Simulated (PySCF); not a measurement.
**C₄H₅N, SMILES `N=CC1=CC1`: what the electrons do**

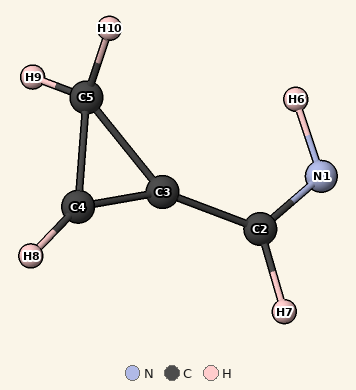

The molecule, with its atoms numbered as below. No frequency check shows the geometry to be a minimum.

Coordinates in Å:

```
N1       2.0535    0.3306   -0.0000
C2       1.1169   -0.5172   -0.0001
C3      -0.2877   -0.2502    0.0006
C4      -1.5369   -0.6443    0.0000
C5      -1.3279    0.8383   -0.0001
H6       1.7396    1.3018    0.0014
H7       1.4035   -1.5669   -0.0018
H8      -2.2699   -1.4129    0.0002
H9      -1.5165    1.4018   -0.9084
H10     -1.5176    1.4022    0.9061
```

Part 1: Bonding charge

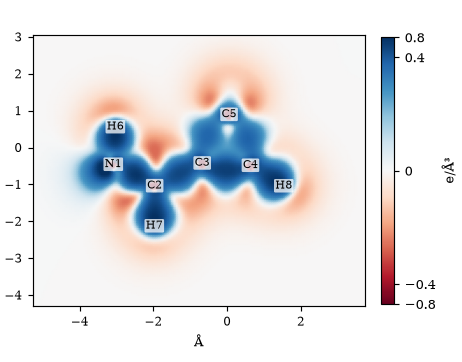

Deformation density (molecule less spherical, spin-averaged free atoms) in a plane through 8 of the atoms; colour scale in e/Å³, logarithmic beyond ±0.1; blue: gain, red: loss.

PySCF calculation, BP86/def2-SVPD, gas phase; geometry: GFN2-xTB.

> Describe the bonding that the map shows.

N1–H6: +0.79 e/Å³ at the bond critical point (bond length 1.02 Å). C2–H7: +0.72 e/Å³ at the bond critical point (bond length 1.09 Å). C4–H8: +0.70 e/Å³ at the bond critical point (bond length 1.06 Å). N1–C2: +0.64 e/Å³ at the bond critical point (bond length 1.26 Å). C3–C4: +0.59 e/Å³ at the bond critical point (bond length 1.31 Å). C2–C3: +0.53 e/Å³ at the bond critical point (bond length 1.43 Å). C4–C5: +0.26 e/Å³ at the bond critical point (bond length 1.50 Å). C3–C5: +0.25 e/Å³ at the bond critical point (bond length 1.51 Å). In all, 2.1 electrons gather in the regions of gain relative to the promolecule.

> Where do the Hirshfeld charges lie?

The highest Hirshfeld charge is on H6 (+0.09 e), the lowest on N1 (−0.20 e).

| atom | charge (e) |
| --- | --- |
| N1 | −0.20 |
| C2 | +0.04 |
| C3 | 0.00 |
| C4 | −0.02 |
| C5 | −0.08 |
| H6 | +0.09 |
| H7 | +0.04 |
| H8 | +0.07 |
| H9 | +0.03 |
| H10 | +0.03 |

Part 2: Bond critical points

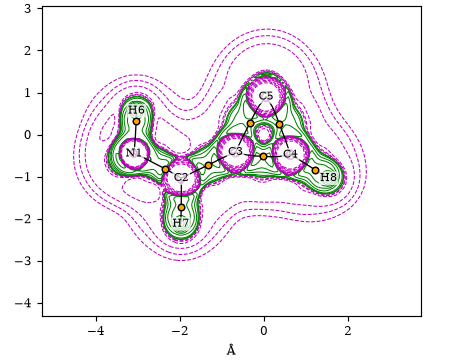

Negative Laplacian of the density (−∇²ρ) in a plane through 8 of the atoms (solid green lines positive, dashed magenta lines negative, contours at ±0.02 to ±8 a.u.), with bond paths and bond critical points (dots).

> Sort the bonds in the plane by the sign of ∇²ρ at their critical points.

Concentrated (∇²ρ < 0): N1–C2 (−0.88 a.u.); C3–C4 (−0.74 a.u.); N1–H6 (−1.52 a.u.); C4–H8 (−1.14 a.u.); C2–H7 (−1.08 a.u.); C2–C3 (−0.69 a.u.); C4–C5 (−0.31 a.u.); C3–C5 (−0.29 a.u.). At none is it depleted.

> Where along N1–H6 does the critical point lie?

0.77 Å from N1 and 0.25 Å from H6.

Part 3: Local ionisation energy

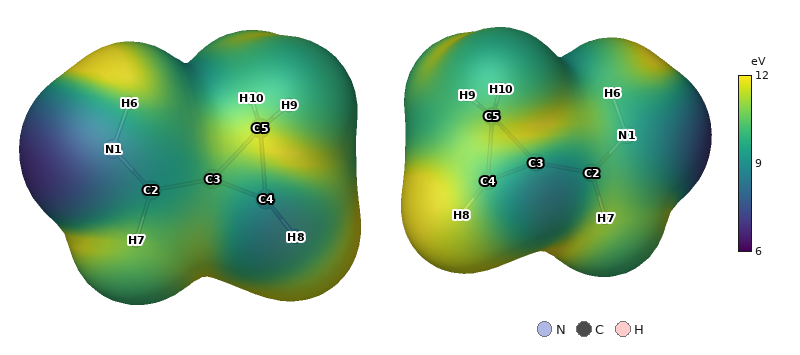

Average local ionisation energy on the surface of electron density 0.001 a.u. (back view left, front view right).

> Locate the minima of the map.

The lowest value is 6.8 eV, 2.0 Å from N1. Further minima include 8.4 eV, over C4, off the plane of its three bonds (2.1 Å), and at like points elsewhere; 9.2 eV, 1.5 Å from H6; 9.6 eV, 1.4 Å from H9. For comparison, the highest occupied orbital lies at −6.3 eV.

Part 4: Excited states

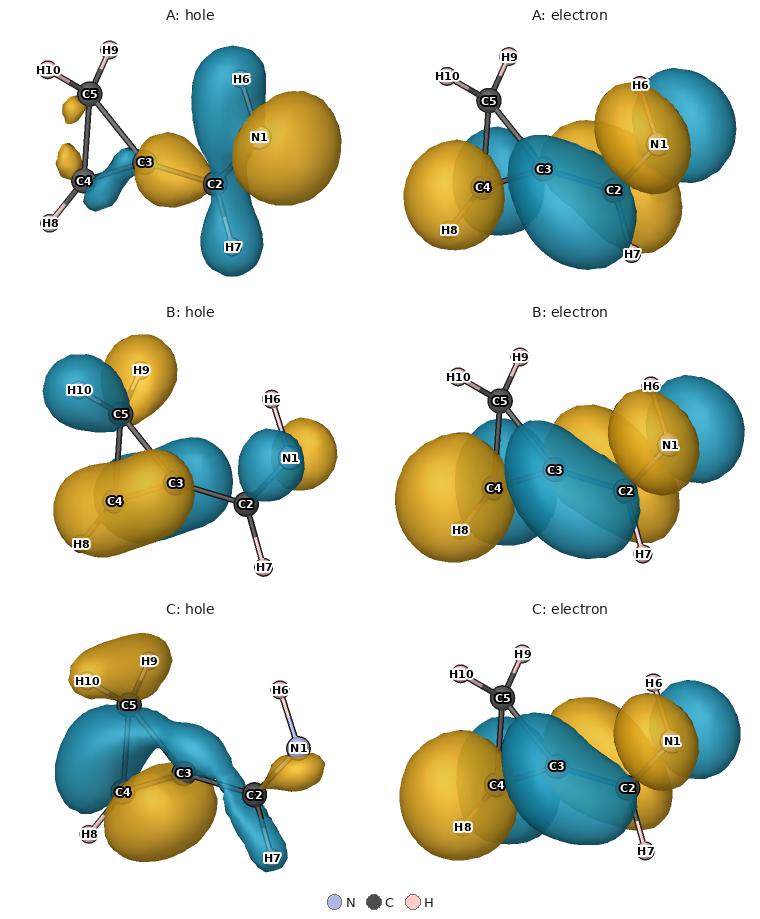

Leading natural transition orbital pairs of 3 excited states (full linear response singlet states).

Computed with PySCF, BHandHLYP/def2-SVPD, geometry: GFN2-xTB.

```csv
state,energy (eV),f
S₁,4.69,0.004
S₂,5.44,0.308
S₄,7.12,0.001
```

> Which pair belongs to which state?

A is S₁ (n → π*): hole on N1 (63 %) and C2 (11 %), electron on N1 (32 %) and C2 (27 %). B is S₂ (π → π*): hole on C4 (30 %) and C3 (25 %), electron on C4 (27 %) and N1 (21 %). C is S₄ (σ → π*): hole on C4 (36 %) and C3 (22 %), electron on C4 (32 %) and C3 (23 %).

Part 5: Magnetic shielding

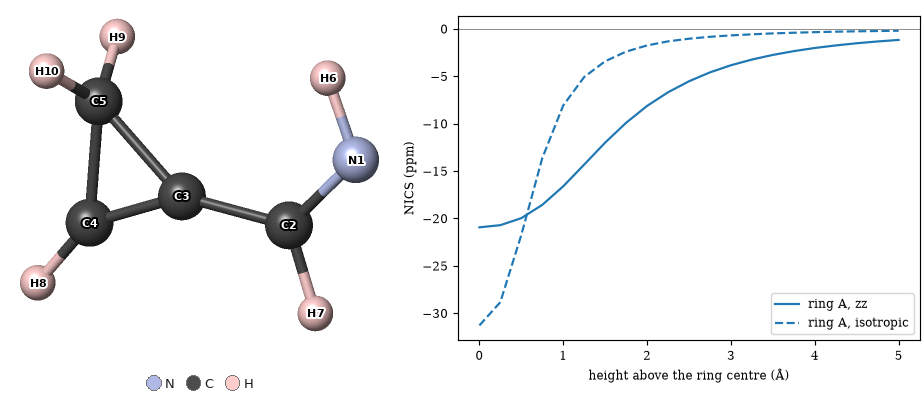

GIAO NICS scans along the ring normals; ring A: 3-membered ring C3/C4/C5.

PySCF calculation, HF/def2-SVP, gas phase; geometry: GFN2-xTB.

> Read the scans.

Ring A is shielded above its centre; in a three-membered ring σ bonds weigh heavily, so the values alone don't measure π aromaticity: NICSzz reaches −20.9 ppm at 0.00 Å; NICS(0) = −31.3, NICS(1) = −8.1, NICS(1)zz = −16.6 ppm.

> What absolute proton shieldings does the same calculation give?

From 21.1 ppm (H6) to 31.2 ppm (H9 and H10).

The PySCF runs shown took 15 s, 6.9 min and 5.6 s on 1 thread of Intel(R) Xeon(R) Platinum 8488C (Sapphire Rapids), on a shared host.
